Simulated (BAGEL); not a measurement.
**SF4 (sulfur tetrafluoride) at 3 levels**

Aim: a comparison of 3 runs (HF/STO-3G, HF/6-31G*, HF/6-311+G**) of SF4 (sulfur tetrafluoride). 

The calculation is run with BAGEL 1.2.2.

8 further runs of the same task are left out: 8 set aside as unsound or not needed.

## 1. The structure to begin with

SF4: 5 atoms, total charge 0, spin state singlet. SMILES: `FS(F)(F)F`. One bond was lengthened or shortened from a relaxed shape.

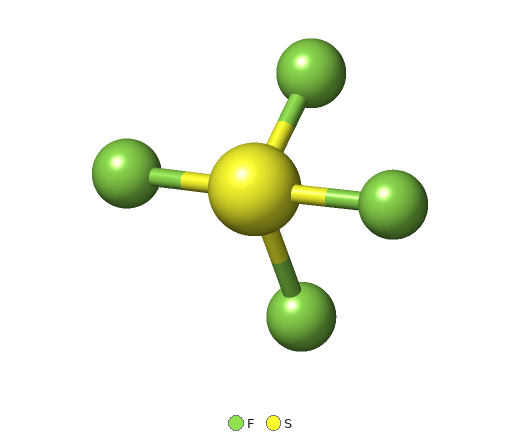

The structure, seen from a chosen angle (fluorine green, sulfur yellow).

## 2. A single-point energy at HF/STO-3G (density fitting with qzvpp-jkfit) (run 1)

Input file input.json:

```json
{ "bagel" : [

{
  "title" : "molecule",
  "basis" : "sto-3g",
  "df_basis" : "qzvpp-jkfit",
  "angstrom" : true,
  "geometry" : [
    { "atom" : "F", "xyz" : [      -0.611700,      -0.450345,       1.220825 ] },
    { "atom" : "S", "xyz" : [       0.013500,      -0.579745,      -0.194975 ] },
    { "atom" : "F", "xyz" : [       1.486200,      -0.684345,       0.539425 ] },
    { "atom" : "F", "xyz" : [      -1.490600,      -0.299645,      -0.810175 ] },
    { "atom" : "F", "xyz" : [       0.400600,       1.124600,      -0.563100 ] }
  ]
},

{
  "title" : "hf"
},

{
  "title" : "print",
  "file" : "orbitals.molden",
  "orbitals" : true
}

]}
```

Run with:

```
$ BAGEL_NUM_THREADS=1 BAGEL input.json > input.out
```

Output:

```text
* using 1 threads per process

  ===============================================================
  ===============================================================

  *** Geometry ***

  { "atom" : "F", "xyz" : [     -1.155945,     -0.851029,      2.307025 ] },
  { "atom" : "S", "xyz" : [      0.025511,     -1.095559,     -0.368449 ] },
  { "atom" : "F", "xyz" : [      2.808511,     -1.293225,      1.019366 ] },
  { "atom" : "F", "xyz" : [     -2.816826,     -0.566247,     -1.531009 ] },
  { "atom" : "F", "xyz" : [      0.757024,      2.125186,     -1.064105 ] },

  Number of auxiliary basis functions:      436

  Since a DF basis is specified, we compute 2- and 3-index integrals:
    o Being stored without compression. Storage requirement is 0.003 GB

  Number of basis functions:       29
  Number of electrons      :       52

    * METHOD: MOLECULE                             0.16

  *** RHF ***

  === Nuclear Repulsion ===
   288.4104272327

      * DIIS with orbital gradients will be used.

  === RHF iteration (sto-3g) ===
      0       -784.73397891          0.02805222           0.03
      1       -784.98328775          0.00712539           0.03
      2       -784.99905093          0.00154687           0.03
      3       -785.00150274          0.00045974           0.02
      4       -785.00176821          0.00016150           0.02
      5       -785.00180212          0.00005131           0.02
      6       -785.00180532          0.00002079           0.02
      7       -785.00180581          0.00000583           0.02
      8       -785.00180585          0.00000218           0.02
      9       -785.00180585          0.00000067           0.02
     10       -785.00180585          0.00000025           0.02
     11       -785.00180585          0.00000009           0.02
     12       -785.00180585          0.00000003           0.02
     13       -785.00180585          0.00000001           0.02
     14       -785.00180585          0.00000000           0.02
    * SCF iteration converged.

    * Permanent dipole moment:
           (   -0.013322,     0.235851,     0.096314) a.u.

    * METHOD: HF                                   0.40

    * METHOD: PRINT                                0.00

  ===============================================================
```

Wall time 0.83 s (1 thread of Intel Xeon Platinum 8488C (Sapphire Rapids), shared host).

## 3. A single-point energy at HF/6-31G(d) (density fitting with qzvpp-jkfit, spherical functions) (run 2)

Input file job.json:

```json
{ "bagel" : [

{
  "title" : "molecule",
  "basis" : "6-31gs.json",
  "df_basis" : "qzvpp-jkfit",
  "angstrom" : true,
  "geometry" : [
    { "atom" : "F", "xyz" : [      -0.611700,      -0.450345,       1.220825 ] },
    { "atom" : "S", "xyz" : [       0.013500,      -0.579745,      -0.194975 ] },
    { "atom" : "F", "xyz" : [       1.486200,      -0.684345,       0.539425 ] },
    { "atom" : "F", "xyz" : [      -1.490600,      -0.299645,      -0.810175 ] },
    { "atom" : "F", "xyz" : [       0.400600,       1.124600,      -0.563100 ] }
  ]
},

{
  "title" : "hf"
},

{
  "title" : "print",
  "file" : "orbitals.molden",
  "orbitals" : true
}

]}
```

The basis set 6-31G* is read from a file made from the Basis Set Exchange's data (not shown).

Run with:

```
$ BAGEL_NUM_THREADS=1 BAGEL job.json > job.out
```

Output:

```text
* using 1 threads per process

  ===============================================================
  ===============================================================

  *** Geometry ***

  { "atom" : "F", "xyz" : [     -1.155945,     -0.851029,      2.307025 ] },
  { "atom" : "S", "xyz" : [      0.025511,     -1.095559,     -0.368449 ] },
  { "atom" : "F", "xyz" : [      2.808511,     -1.293225,      1.019366 ] },
  { "atom" : "F", "xyz" : [     -2.816826,     -0.566247,     -1.531009 ] },
  { "atom" : "F", "xyz" : [      0.757024,      2.125186,     -1.064105 ] },

  Number of auxiliary basis functions:      436

  Since a DF basis is specified, we compute 2- and 3-index integrals:
    o Being stored without compression. Storage requirement is 0.019 GB

  Number of basis functions:       74
  Number of electrons      :       52

    * METHOD: MOLECULE                             0.22

  *** RHF ***

  === Nuclear Repulsion ===
   288.4104272327

      * DIIS with orbital gradients will be used.

  === RHF iteration (6-31gs.json) ===
      0       -794.65675263          0.03177013           0.06
      1       -794.86653516          0.02464329           0.06
      2       -795.09995348          0.00156733           0.06
      3       -795.10303559          0.00081535           0.06
      4       -795.10367416          0.00024998           0.06
      5       -795.10381156          0.00007063           0.06
      6       -795.10382110          0.00002153           0.06
      7       -795.10382159          0.00000909           0.06
      8       -795.10382168          0.00000414           0.06
      9       -795.10382170          0.00000195           0.07
     10       -795.10382171          0.00000084           0.08
     11       -795.10382171          0.00000037           0.07
     12       -795.10382171          0.00000017           0.07
     13       -795.10382171          0.00000008           0.06
     14       -795.10382171          0.00000004           0.06
     15       -795.10382171          0.00000002           0.06
     16       -795.10382171          0.00000001           0.07
    * SCF iteration converged.

    * Permanent dipole moment:
           (    0.046276,     0.674129,     0.089696) a.u.

    * METHOD: HF                                   1.20

    * METHOD: PRINT                                0.02

  ===============================================================
```

Wall time 1.7 s (1 thread of Intel Xeon Platinum 8488C (Sapphire Rapids), shared host); peak memory 0.096 GiB.

## 4. The energy at HF/6-311+G(d,p) (density fitting with qzvpp-jkfit) (run 3)

Input file hf.json:

```json
{ "bagel" : [

{
  "title" : "molecule",
  "basis" : "6-311+gss.json",
  "df_basis" : "qzvpp-jkfit",
  "angstrom" : true,
  "geometry" : [
    { "atom" : "F", "xyz" : [      -0.611700,      -0.450345,       1.220825 ] },
    { "atom" : "S", "xyz" : [       0.013500,      -0.579745,      -0.194975 ] },
    { "atom" : "F", "xyz" : [       1.486200,      -0.684345,       0.539425 ] },
    { "atom" : "F", "xyz" : [      -1.490600,      -0.299645,      -0.810175 ] },
    { "atom" : "F", "xyz" : [       0.400600,       1.124600,      -0.563100 ] }
  ]
},

{
  "title" : "hf",
  "charge" : 0
},

{
  "title" : "print",
  "file" : "orbitals.molden",
  "orbitals" : true
}

]}
```

The basis set 6-311+G** is read from a file made from the Basis Set Exchange's data (not shown).

Run with:

```
$ BAGEL_NUM_THREADS=1 BAGEL hf.json > hf.out
```

Output:

```text
* using 1 threads per process

  ===============================================================
  ===============================================================

  *** Geometry ***

  { "atom" : "F", "xyz" : [     -1.155945,     -0.851029,      2.307025 ] },
  { "atom" : "S", "xyz" : [      0.025511,     -1.095559,     -0.368449 ] },
  { "atom" : "F", "xyz" : [      2.808511,     -1.293225,      1.019366 ] },
  { "atom" : "F", "xyz" : [     -2.816826,     -0.566247,     -1.531009 ] },
  { "atom" : "F", "xyz" : [      0.757024,      2.125186,     -1.064105 ] },

  Number of auxiliary basis functions:      436

  Since a DF basis is specified, we compute 2- and 3-index integrals:
    o Being stored without compression. Storage requirement is 0.049 GB

  Number of basis functions:      118
  Number of electrons      :       52

    * METHOD: MOLECULE                             0.25

  *** RHF ***

  === Nuclear Repulsion ===
   288.4104272327

      * DIIS with orbital gradients will be used.

  === RHF iteration (6-311+gss.json) ===
      0       -794.58941489          0.03573485           0.12
      1       -794.85677513          0.03020251           0.12
      2       -795.22515878          0.00215043           0.13
      3       -795.23065710          0.00127444           0.11
      4       -795.23226982          0.00037921           0.10
      5       -795.23262038          0.00013486           0.10
      6       -795.23266025          0.00004596           0.11
      7       -795.23266343          0.00001843           0.11
      8       -795.23266371          0.00000832           0.10
      9       -795.23266381          0.00000332           0.11
     10       -795.23266383          0.00000177           0.11
     11       -795.23266383          0.00000062           0.10
     12       -795.23266383          0.00000028           0.10
     13       -795.23266383          0.00000015           0.12
     14       -795.23266383          0.00000005           0.10
     15       -795.23266383          0.00000003           0.10
     16       -795.23266383          0.00000001           0.10
     17       -795.23266383          0.00000001           0.11
    * SCF iteration converged.

    * Permanent dipole moment:
           (    0.038987,     0.745538,     0.126101) a.u.

    * METHOD: HF                                   2.15

    * METHOD: PRINT                                0.02

  ===============================================================
```

It took 2.7 s on 1 thread of Intel Xeon Platinum 8488C (Sapphire Rapids), shared host; peak memory 0.14 GiB.

## 5. The series

```csv
run,level,energy (Eh),dipole moment (D),HOMO energy (eV),LUMO energy (eV),wall time
1,HF/STO-3G (density fitting with qzvpp-jkfit),-785.001806,0.65,-7.04,6.23,0.83 s
2,"HF/6-31G* (density fitting with qzvpp-jkfit, spherical functions)",-795.103822,1.73,-14.00,1.09,1.7 s
3,HF/6-311+G** (density fitting with qzvpp-jkfit),-795.232664,1.92,-14.57,0.09,2.7 s
```

## 6. Summary of results

| quantity | value |
| --- | --- |
| run 3: total energy | -795.23266 Eh |
| run 3: dipole moment | 1.92 D |
| run 3: HOMO energy | -14.57 eV |
| run 3: LUMO energy | 0.09 eV |
| run 3: HOMO–LUMO gap | 14.66 eV |

What this shows: The dipole moment (its size) runs from 0.65 D (HF/STO-3G) to 1.92 D (HF/6-311+G**). The HOMO–LUMO gap runs from 13.27 eV (HF/STO-3G) to 15.09 eV (HF/6-31G*). In run 1 the basis is minimal, so the values are rough. All runs together took 5.3 s, the longest 2.7 s.
